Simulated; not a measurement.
# BH$_{4}$N···NH$_{3}$: what the fields show

Input file:

```
crystal:
  periodic: [false, false, false]
  atoms:
    - { symbol: B, position_ang: [0.0, 0.0, 0.0] }
    - { symbol: H, position_ang: [0.0, 0.0, 1.54] }
    - { symbol: "N", position_ang: [1.3423, 0.0, -0.775] }
    - { symbol: H, position_ang: [1.8089, -0.9179, -1.0268] }
    - { symbol: H, position_ang: [1.7937, 0.9179, -1.0532] }
    - { symbol: H, position_ang: [-1.0305, 0.0, -0.595] }
    - { symbol: "N", position_ang: [0.0829, 1.7537, 0.5833] }
    - { symbol: H, position_ang: [0.4765, 1.9752, 1.5423] }
    - { symbol: H, position_ang: [-0.2631, 2.537, -0.0414] }
    - { symbol: H, position_ang: [0.0424, 0.8968, 1.5631] }
basis:
  gaussian: { orbitals: def2-SVP }
hamiltonian:
  xc: b3lyp
  dispersion: d4
relax:
  f_tol: 0.15
  max_steps: 25
  restrain:
    - { distance: [0, 6], at: 2.75, k: 30.0 }
    - { distance: [9, 1], at: 1.86, k: 30.0 }
    - { distance: [0, 1], at: 1.19, k: 30.0 }
    - { distance: [9, 6], at: 1.06, k: 30.0 }
output:
  orbitals: {}
```

Command:

```sh
dft run input.yaml --threads 1 --pin off --max-ram 2048MiB --backend cpu --events-out ev --progress --plain --runs-dir out
```

The fields are those of the run's last geometry, not of the input's.

Not at a stationary point (largest force 0.9 eV/Å).

Theory: RKS B3LYP-D4/def2-SVP.

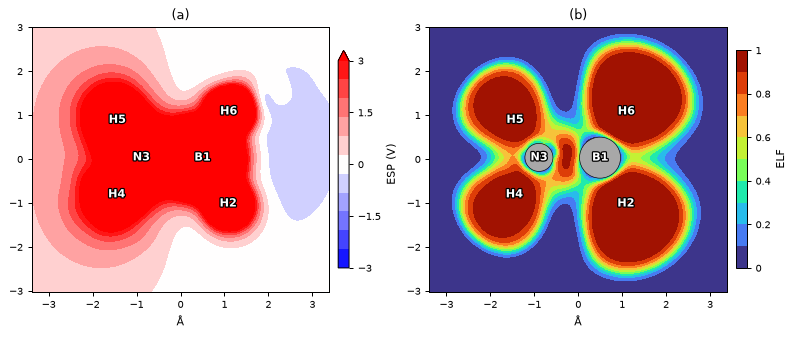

Figure 1. (a) molecular electrostatic potential; (b) electron localisation function on the plane of atoms H2, B1 and H6. Grey discs cover the atomic cores in the ELF map.

### What do the fields say about this system?

The section cuts through B, H and N sites. B–N (1.39 Å): the ELF peaks at about 0.95 between the atoms: a short, strongly polar bond. N–H (1.01 Å): the ELF climbs to about 1 towards the hydrogen, as it does in any bond to H; a covalent bond by its length. B–H (1.20 Å): the ELF climbs to about 1 towards the hydrogen; a covalent bond by its length. Outside the dense part of the complex the potential is most negative (−0.5 V) near H6.

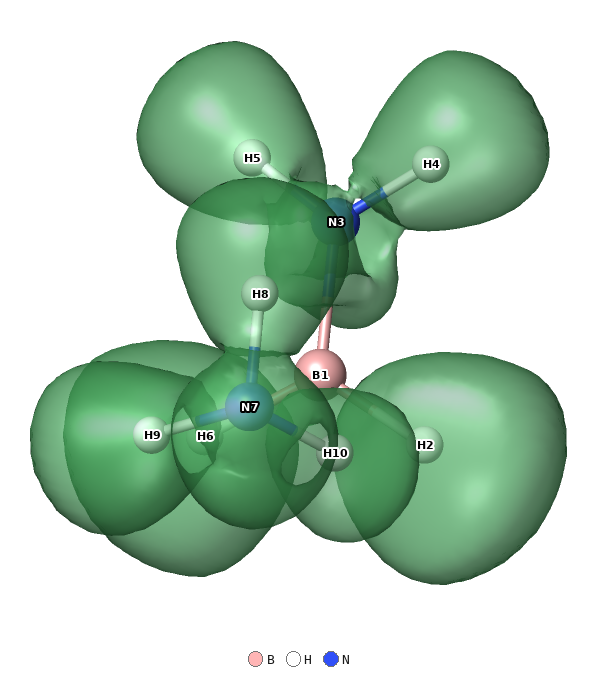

Figure 2. Isosurface of the ELF at 0.8 (green), seen at an oblique angle. Only the valence region is drawn (cores and ρ < 0.01 e/Å³ removed).

### Identify the bonds, lone pairs and shells in this picture.

The ELF exceeds this value in two regions around hydrogen nuclei and two joined regions spread over several atoms (H, N), in which their bonds and any lone pairs are merged. Profiles from the grid: B1···H10 (2.22 Å): the ELF dips to about 0.10 between them.

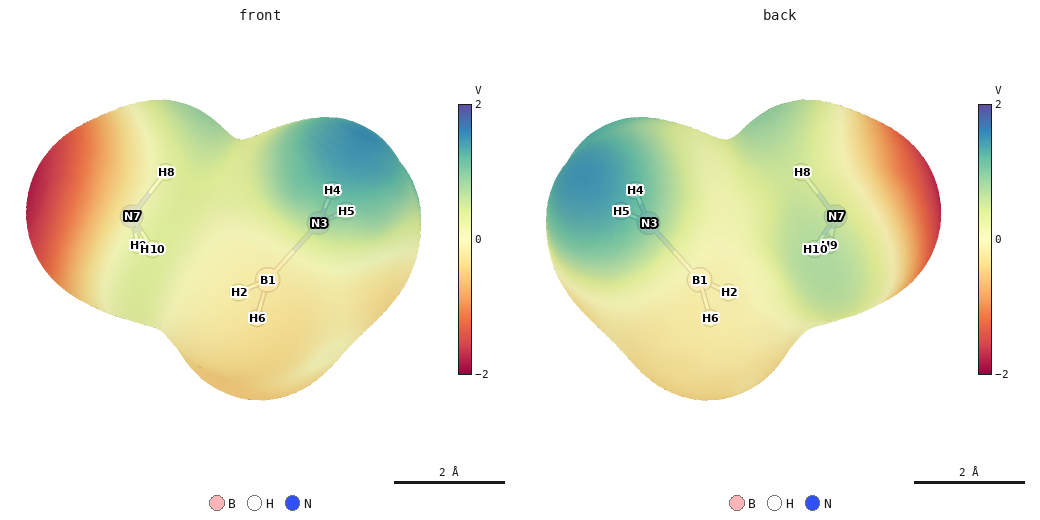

Figure 3. The molecular electrostatic potential painted on the density surface at 0.001 e/bohr³, seen from the front and from behind; the colour scale runs from red (negative) to blue (positive).

### Describe the electrostatic potential map.

The most negative region (about −1.8 V, or −42 kcal/mol for a unit charge) lies over N7, the most positive (about +1.5 V, or +35 kcal/mol for a unit charge) over H4 and H5. N7 is a likely acceptor of a hydrogen bond.

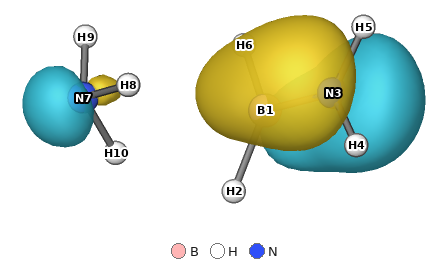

Figure 4. The HOMO−1 at ±0.15 Å⁻³ᐟ² (yellow and cyan are the two phases), seen from one side.

### What is the character of this orbital?

By Hirshfeld shares it lies mainly on N3 (about 60 %), B1 (about 20 %) and N7 (about 5 %). Its energy is −8.43 eV.

The B3LYP-D4/def2-SVP relaxation behind this (10 atoms in its input) took 28 s of wall time on one thread of Arm Neoverse V2, with a peak memory of 0.14 GiB. The host was shared with other jobs. The program was a development build.
